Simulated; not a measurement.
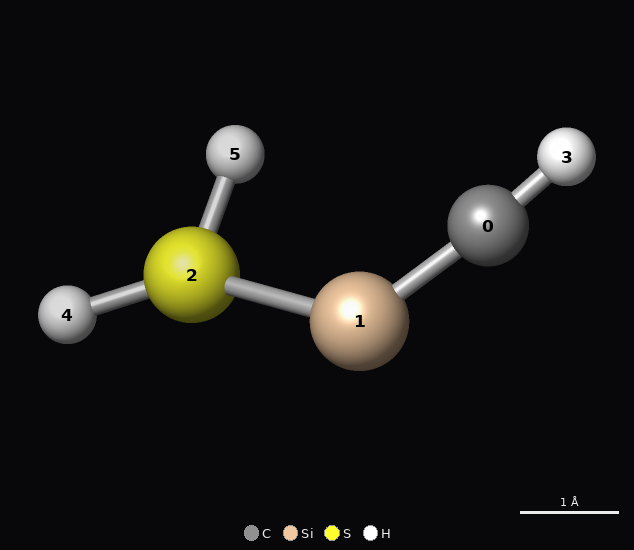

The picture shows the input geometry. Atoms are numbered from 0, in the order of the input.

The calculation was set up as follows.

```yaml
crystal:
  periodic: [false, false, false]
  atoms:
    - {symbol: C, position_ang: [-0.998144, -0.599652, -0.811619]}
    - {symbol: Si, position_ang: [-0.066438, 0.603517, -0.145129]}
    - {symbol: S, position_ang: [1.479884, 0.370303, 1.277593]}
    - {symbol: H, position_ang: [-1.545757, -1.443043, -1.183454]}
    - {symbol: H, position_ang: [2.264495, 1.060558, 2.147958]}
    - {symbol: H, position_ang: [1.336358, -0.965034, 1.336382]}
basis:
  gaussian: {orbitals: def2-SVP}
magnetization: {spin_polarized: true, initial_magnetization: 1}
hamiltonian: {xc: pbe, dispersion: d4}
relax: {f_tol: 0.03, max_steps: 250}
```

Command:

```sh
dft run in.yaml --threads 2 --pin off --events-out ev --progress --plain --max-ram 4352MiB
```

Output (its end):

```
mean field -19777.94076527 eV, -726.8259171541 hartree, gradient 1.7e-5 eV, S^2 0.760843; 4 other end points of the search recorded, 0 dependent functions left out
the calculation of the forces begins
reference -19777.94079542 eV, -726.8259182620 hartree; 20, 19 occupied and 45, 46 virtual orbitals, 733 factors
Total energy: -19778.07661854 eV, -726.8309096694 hartree
Atom 0 at    -0.811253    -0.506590    -0.495241 Å, force    -0.009848    -0.013353    -0.003346 eV/Å
Atom 1 at    -0.199706     1.090001    -0.568546 Å, force     0.001737    -0.000302     0.001685 eV/Å
Atom 2 at     1.992410     0.263093     1.014310 Å, force    -0.021528    -0.014183     0.029295 eV/Å
Atom 3 at    -1.356037    -1.457351    -0.583270 Å, force     0.007088     0.012383     0.002247 eV/Å
Atom 4 at     1.388945     0.626940     2.182453 Å, force     0.012564    -0.008037    -0.027661 eV/Å
Atom 5 at     1.456038    -0.989443     1.072025 Å, force     0.009988     0.023492    -0.002219 eV/Å
Dipole moment:     0.324343    -0.249931     0.515604 e Å
```

Timing: the run behind this (6 atoms in its input) took 58 s (wall time) on 2 threads of Intel Xeon Platinum 8259CL. The host was shared, and the program was a development build.
